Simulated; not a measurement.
# 8 CH4 in a periodic box: molecular dynamics

Purpose: to see how the packed molecules move, order and perhaps react. The start is relaxed first. Runs: 300 steps of 0.5 fs under a Langevin thermostat at 250 K; 400 steps of 0.5 fs under a Langevin thermostat at 250 K. The molecules were packed at random to 0.47 g/cm³.

Program: an electronic-structure code. Level of theory: DFT LDA, plane waves, PAW, scalar-relativistic, no spin polarisation. These are calculated values, not measurements.

## Step 1: Starting point

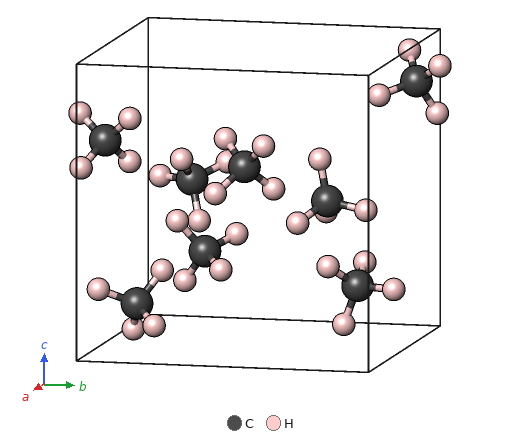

The starting structure, seen slightly off an axis (carbon dark grey, hydrogen pink). Each atom of the cell is drawn once.

Its coordinates follow in the input file.

## Step 2: Relaxing the start

input.yaml

```yaml
crystal:
  lattice:
    - [7.683475, 0.0, 0.0]
    - [0.0, 7.683475, 0.0]
    - [0.0, 0.0, 7.683475]
  atoms:
    - { symbol: C, position: [0.9525258, 0.1805362, 0.1771476] }
    - { symbol: H, position: [1.0119619, 0.0630318, 0.2298044] }
    - { symbol: H, position: [0.8855272, 0.2502075, 0.2809252] }
    - { symbol: H, position: [0.8594389, 0.1452434, 0.076143] }
    - { symbol: H, position: [1.0531751, 0.2636623, 0.1217179] }
    - { symbol: C, position: [0.6549803, 0.8626787, 0.2168324] }
    - { symbol: H, position: [0.7454602, 0.7836904, 0.2922441] }
    - { symbol: H, position: [0.5259625, 0.8555721, 0.275284] }
    - { symbol: H, position: [0.649328, 0.8140172, 0.0837429] }
    - { symbol: H, position: [0.6991706, 0.9974352, 0.2160584] }
    - { symbol: C, position: [0.1002503, 0.6228755, 0.4056822] }
    - { symbol: H, position: [0.2025949, 0.5460594, 0.3445467] }
    - { symbol: H, position: [-0.0251211, 0.5879692, 0.349324] }
    - { symbol: H, position: [0.1251688, 0.7607635, 0.3838042] }
    - { symbol: H, position: [0.0983585, 0.5967099, 0.5450539] }
    - { symbol: C, position: [0.1473047, 0.9394972, 0.8292695] }
    - { symbol: H, position: [0.2235234, 1.0385616, 0.8962742] }
    - { symbol: H, position: [0.0462922, 0.8908117, 0.9160963] }
    - { symbol: H, position: [0.2321472, 0.8325647, 0.7908004] }
    - { symbol: H, position: [0.0872559, 0.9960509, 0.7139069] }
    - { symbol: C, position: [0.5982481, 0.4612779, 0.5929285] }
    - { symbol: H, position: [0.674708, 0.5453027, 0.677819] }
    - { symbol: H, position: [0.5165554, 0.3762338, 0.6717099] }
    - { symbol: H, position: [0.6853731, 0.3826555, 0.5133015] }
    - { symbol: H, position: [0.5163558, 0.5409194, 0.5088835] }
    - { symbol: C, position: [0.6362801, 0.9937689, 0.6702746] }
    - { symbol: H, position: [0.6920328, 1.0920378, 0.7559925] }
    - { symbol: H, position: [0.5745944, 0.8925859, 0.7481821] }
    - { symbol: H, position: [0.7389607, 0.9364131, 0.5910301] }
    - { symbol: H, position: [0.5395324, 1.0540388, 0.5858939] }
    - { symbol: C, position: [0.4960297, 0.3008991, 0.2864364] }
    - { symbol: H, position: [0.5388547, 0.2169666, 0.3924272] }
    - { symbol: H, position: [0.4509729, 0.2211034, 0.1781996] }
    - { symbol: H, position: [0.6042677, 0.381906, 0.2435986] }
    - { symbol: H, position: [0.3900234, 0.3836202, 0.3315204] }
    - { symbol: C, position: [0.1780895, 0.1786929, 0.4739422] }
    - { symbol: H, position: [0.2915926, 0.1705447, 0.5585787] }
    - { symbol: H, position: [0.2193593, 0.2131083, 0.3426979] }
    - { symbol: H, position: [0.0894462, 0.2778561, 0.5231533] }
    - { symbol: H, position: [0.1119597, 0.0532626, 0.4713388] }
basis:
  ecutwfc: 420.0
kpoints:
  mp_grid: { grid: [1, 1, 1] }
hamiltonian:
  xc: lda
scf:
  occupations: { method: fermi_dirac, width: 0.05 }
  lower_state_search: "off"
relax:
  f_tol: 0.3
  max_steps: 15
  adjacent_minimum: "off"
```

Run with:

```sh
$ dft run input.yaml --threads 1 --pin off --max-ram 3072MiB --backend cpu --events-out ev --progress --plain --runs-dir out
```

Log, cut to the lines that bear on the results:

```text
Warning: RAYON_NUM_THREADS=1 ignored (pool sized by the plan → 1); use --threads N
[...]
Pseudopotentials: kind: paw
Pseudopotential: C, paw, valence charge 4, recommended cutoff 420 eV (normal), C.paw
Pseudopotential: H, paw, valence charge 1, recommended cutoff 420 eV (normal), H.paw
Functional definition: SPW92
[...]
Crystal: 40 atoms, lattice volume = 453.600 Å³
Basis set: ecut = 420 eV, 8829 PW (Γ)
Bands: 72, of which v1, the nominal top of the filled ones, is band 32 counted from 1 (31 counted from 0)
Symmetry: 1 space group operations
Space group: P1 (ITA 1), of the structure as read, at distance tolerance 7.7e-5 Å
k-points: 1
[...]
SCF iter   1: F=—  HF=-2449.773491 eV  |F-HF|=—  |Δ(HF+E_count)|=         —  Δρ=8.11e-3  dr2=1.72e-1  ethr=1.77e-3  ⟨swp⟩=6.0  Hψ=350  notcnv=0  defer=20
[...]
relax step   1: F+E_penalty+E_count = -2449.72711287 eV  Δ(F+E_penalty+E_count) = +0.000e0 eV  max|allowed force component| = 6.122e-1 eV/Å  Δτ_max = 0.0000 Å  (6 SCF iters, dr2 threshold 1.00e-4 eV, accepted)
[...]
relax step   2: F+E_penalty+E_count = -2450.09714292 eV  Δ(F+E_penalty+E_count) = -3.700e-1 eV  max|allowed force component| = 1.208e-1 eV/Å  Δτ_max = 0.1996 Å  (8 SCF iters, accepted)
[...]
SCF iter   5: F=—  HF=-2450.224076 eV  |F-HF|=—  |Δ(HF+E_count)|=   8.23e-5  Δρ=6.10e-5  dr2=2.63e-5  ethr=7.39e-7  ⟨swp⟩=2.0  Hψ=72  notcnv=0  defer=31
```

## Step 3: More of the same log: start relaxed

The log, continued:

```text
SCF iter   6: F=—  HF=-2450.224101 eV  |F-HF|=—  |Δ(HF+E_count)|=   2.52e-5  Δρ=1.63e-5  dr2=2.96e-6  ethr=4.11e-8  ⟨swp⟩=2.0  Hψ=104  notcnv=0  defer=31
SCF iter   7: F=—  HF=-2450.224104 eV  |F-HF|=—  |Δ(HF+E_count)|=   3.40e-6  Δρ=3.83e-6  dr2=1.07e-7  ethr=4.63e-9  ⟨swp⟩=2.0  Hψ=62  notcnv=0  defer=31
SCF iter   8: F=-2450.224104 eV  HF=-2450.224104 eV  |F-HF|=1.73e-8  |Δ(HF+E_count)|=   2.35e-7  Δρ=2.80e-6  dr2=4.24e-8  ethr=1.56e-10  ⟨swp⟩=4.0  Hψ=164  notcnv=0
SCF 3 converged in 8 iterations: F = -2450.224104 eV  dr2 = 4.24e-8
relax step   3: F+E_penalty+E_count = -2450.22410430 eV  Δ(F+E_penalty+E_count) = -1.270e-1 eV  max|allowed force component| = 1.552e-1 eV/Å  Δτ_max = 0.1962 Å  (8 SCF iters, accepted)
SCF converged after 8 iterations
Free energy (F): -2450.224104 eV
Harris-Foulkes:  -2450.224104 eV  (|F-HF|=1.73e-8)
Internal energy: -2450.224104 eV  (E = F + TS)
E sigma→0 (E₀):  -2450.224104 eV
Fermi energy:    -2.382287 eV
--- Per-component energies (eV) ---
  E_band       = -544.561075
  E_kinetic    = 1160.716006
  E_local      = -3177.705144  (includes V_loc(G=0)·N_el)
  E_nonlocal   = 278.973896
  E_hartree    = 1055.587309
  E_xc         = -656.504354
  E_vxc        = -833.564869  (∫ρ·V_xc dr)
  E_paw        = -752.953900  (= ΣΔE_a)
  E_vpaw       = -84.114159  (= ΣTr[D̂ρ^β])
  E_aug_tail   = -0.042214  (compensation charges beyond the density's cutoff)
  E_ewald      = -358.798363
  E_core_change = 0.502660  (= ΣΔE_core)
  E_smearing   = -0.000000  (= −TS)
  E_closure    = 0.000000  (closes the sum)
  Σ components = -2450.224104   (vs F -2450.224104, Δ=0.00e0)
--- Forces (eV/Å), atoms counted from 1 ---
  atom   1  C      0.04576473     0.03185515     0.07094883
  atom   2  H     -0.03261028     0.08812634    -0.09396228
  atom   3  H      0.00632607    -0.06149383    -0.15481197
  atom   4  H      0.03790486     0.05409936     0.05898165
  atom   5  H     -0.07794108    -0.07521421    -0.02076513
  atom   6  C      0.01721804    -0.02754715    -0.00708519
  atom   7  H     -0.02742846    -0.01933087     0.00083357
  atom   8  H     -0.00054056    -0.04176212    -0.00552352
  atom   9  H     -0.01067576    -0.01145542     0.03402935
  atom  10  H      0.00480103    -0.00226593    -0.00150411
  atom  11  C     -0.02149294     0.00565797    -0.00364806
  atom  12  H     -0.00092495    -0.00069798    -0.00024738
  atom  13  H      0.01675038     0.01081710     0.01726639
  atom  14  H     -0.02674671    -0.00282300    -0.01824744
  atom  15  H     -0.00525000     0.01997648    -0.02864730
  atom  16  C     -0.01774956    -0.08872044    -0.01665573
  atom  17  H     -0.02306804    -0.03293185     0.02315796
  atom  18  H      0.10187665     0.00962554    -0.04331781
  atom  19  H     -0.08449837     0.06241701     0.05467204
  atom  20  H      0.01146587    -0.04355558     0.09598802
  atom  21  C     -0.13098875    -0.10120316     0.02966148
  atom  22  H     -0.06494326    -0.03021085    -0.01693399
  atom  23  H      0.14827096     0.15518593    -0.04903423
  atom  24  H      0.05698758     0.00642115     0.02174801
  atom  25  H      0.04338458     0.06251148     0.04520561
  atom  26  C      0.01366147     0.00588189     0.00857774
  atom  27  H     -0.00434654    -0.01118177     0.00066289
  atom  28  H      0.02198196     0.00446045     0.00702175
  atom  29  H     -0.00322956    -0.00038606     0.01875239
  atom  30  H      0.00674789     0.00817587    -0.00868306
  atom  31  C     -0.01880778     0.10978290     0.08352365
  atom  32  H      0.03192372     0.00497773    -0.05111566
  atom  33  H      0.05356551     0.08737157    -0.01942518
  atom  34  H     -0.07049687    -0.11017291    -0.07010482
  atom  35  H      0.03626044    -0.03913649    -0.10770082
  atom  36  C     -0.06342807     0.00839215    -0.00788076
  atom  37  H     -0.02559755    -0.01463932     0.03287093
  atom  38  H      0.03635891     0.02609220    -0.01340860
  atom  39  H      0.00942545    -0.04321124     0.04627780
  atom  40  H      0.01007100    -0.00387068     0.08852343
  max |Σ_I F_I| component: 1.80e-5 eV/Å
--- Relaxed structure (3 steps of the walk, 3 accepted, 0 SCFs on fresh bases) ---
  F+E_penalty+E_count = -2450.22410430 eV   max|allowed force component| = 1.552e-1 eV/Å
  atoms:
    - { symbol: C, position: [0.9442843309979709, 0.1858890866564791, 0.15147206360047713] }
    - { symbol: H, position: [0.997261283413158, 0.05929871396527758, 0.19240062650680137] }
    - { symbol: H, position: [0.8811118259741851, 0.24731020972122453, 0.26478179506967187] }
    - { symbol: H, position: [0.8497601325582684, 0.16594024183763545, 0.045734162209708426] }
    - { symbol: H, position: [1.0514064491203259, 0.27001087312531, 0.10683899037690352] }
    - { symbol: C, position: [0.6500505326078874, 0.8497554818202222, 0.2197886602511483] }
    - { symbol: H, position: [0.742753718236561, 0.7711529091946541, 0.29521724908593194] }
    - { symbol: H, position: [0.5195399894750339, 0.8388054277814718, 0.27721590492392356] }
    - { symbol: H, position: [0.6476679711852974, 0.8042333691645714, 0.08429587595803675] }
    - { symbol: H, position: [0.6912180457280716, 0.9863807312637412, 0.22303839568078215] }
    - { symbol: C, position: [0.09630285965484049, 0.6280040889897784, 0.4033185070730208] }
    - { symbol: H, position: [0.19946710485812338, 0.5505769390384155, 0.3418575492867297] }
    - { symbol: H, position: [-0.03011846317681423, 0.5878880557229568, 0.3496927890166339] }
    - { symbol: H, position: [0.1186241284176951, 0.7664606161259793, 0.37676912218319564] }
    - { symbol: H, position: [0.09779986072477642, 0.6050248496418343, 0.5445233018803816] }
    - { symbol: C, position: [0.14405375097608425, 0.9284522080633664, 0.8506618536807485] }
    - { symbol: H, position: [0.2238727810871602, 1.0295594876442953, 0.9128789513412052] }
    - { symbol: H, position: [0.05223238268105245, 0.8740187359599915, 0.9462007442904089] }
    - { symbol: H, position: [0.2295723020355414, 0.8254753573481279, 0.7992094076968576] }
    - { symbol: H, position: [0.07096649287313989, 0.9872025152568985, 0.7426329654497363] }
    - { symbol: C, position: [0.6095096786338289, 0.4795991662753345, 0.6119494705130596] }
    - { symbol: H, position: [0.6791338976161695, 0.5604036960191576, 0.7071877464878845] }
    - { symbol: H, position: [0.5205852209242477, 0.3879653754009733, 0.6780856469639114] }
    - { symbol: H, position: [0.7028928515790827, 0.40443142475965, 0.5343748922597306] }
    - { symbol: H, position: [0.5331545922687435, 0.5619938217542858, 0.5234716167896976] }
    - { symbol: C, position: [0.6398071865411118, 0.9925161609825212, 0.6741471388376523] }
    - { symbol: H, position: [0.6942012796231408, 1.0932955190816374, 0.7596257499367346] }
    - { symbol: H, position: [0.5782416169415325, 0.8904155084029732, 0.7529009501049779] }
    - { symbol: H, position: [0.7437365297616534, 0.9359810938232398, 0.5939880409914321] }
    - { symbol: H, position: [0.5411816246678779, 1.050598985562534, 0.5884955413469418] }
    - { symbol: C, position: [0.5045561941089955, 0.3012417862080859, 0.2503171477970204] }
    - { symbol: H, position: [0.5403908002234955, 0.21718672004484812, 0.3603587645632555] }
    - { symbol: H, position: [0.4484134971581026, 0.22026875935341445, 0.14644386466044484] }
    - { symbol: H, position: [0.6198012364275307, 0.37292706204495846, 0.20468536239718702] }
    - { symbol: H, position: [0.4078090465835365, 0.39535730609255587, 0.29797321409016436] }
    - { symbol: C, position: [0.1757394617378327, 0.17495032165170624, 0.4906534233768766] }
    - { symbol: H, position: [0.28866078370319564, 0.16725677181726056, 0.5778153049764859] }
    - { symbol: H, position: [0.21779681585656777, 0.2143820081586043, 0.36054139180947625] }
    - { symbol: H, position: [0.08255120946474559, 0.27153132103801597, 0.5399592314906536] }
    - { symbol: H, position: [0.11255079675025159, 0.04738939320601489, 0.48106348504411167] }
```

Run time: 6.5 s. Hardware: 1 thread of Arm Neoverse V1, shared host; peak memory 0.37 GiB.

The steps of the relaxation:

```
step  energy from step 1 (eV/cell)  largest force component (eV/Å)
   1                        0.0000                          0.6122
   2                       -0.3700                          0.1208
   3                       -0.4970                          0.1552
```

Step 1 is the start.

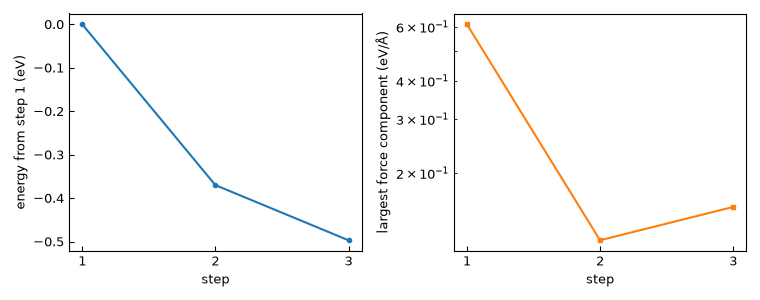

Energy and largest force along the relaxation.

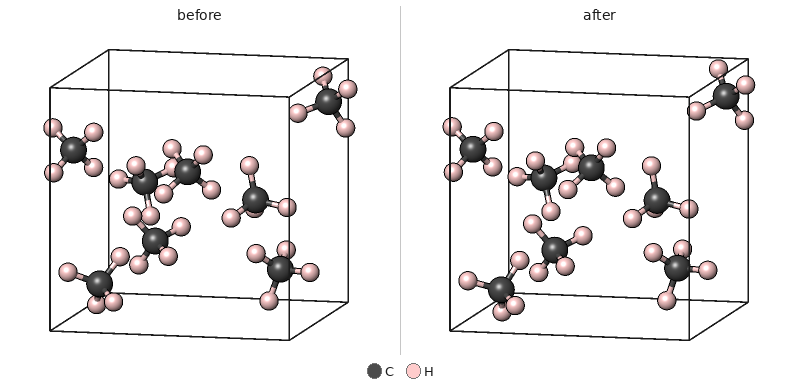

The structure before (left) and after (right), drawn at the same scale. Each atom of the cell is drawn once.

Largest move: H34, 0.33 Å.

(Continued in part 2 of 3.)
